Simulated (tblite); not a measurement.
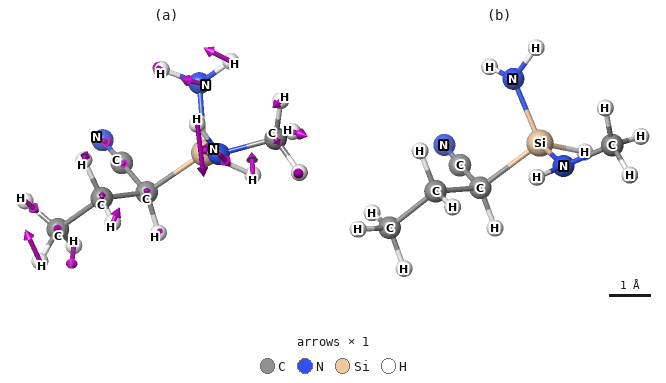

The structure of C₅H₁₃N₃Si before (left) and after (right) a relaxation, at one scale. The purple arrows give the displacements, at their true length.

The picture is a ball-and-stick view, seen from a free direction.

All numbers below come from GFN2-xTB geometry optimisation, gas phase (tblite 0.8.0). 

What changed between the two?

The energy falls by 143.1 kJ/mol in 158 geometry steps. An H atom moves most after the best rigid fit: 1.34 Å. By element the largest moves are H 1.34 Å, N 0.61 Å, Si 0.30 Å, C 0.24 Å. Some distances before and after: C–Si 1.830 → 1.917 Å, N–Si 1.802 → 1.726 Å, N–Si 1.767 → 1.715 Å, C–C 1.476 → 1.425 Å. Bond angles that change, for instance: Si–N–C 106.8° → 122.0°, Si–N–H 107.9° → 118.8°, Si–N–H 109.9° → 119.9°. Among other motions, groups turn about C–C by about 45°, C–Si by about 25°.

The GFN2-xTB geometry optimisation behind this (22 atoms in its input) took 2.6 s on one thread of Arm Neoverse N1, with a peak memory of 0.18 GiB. The host was shared with other jobs, which can slow a run.
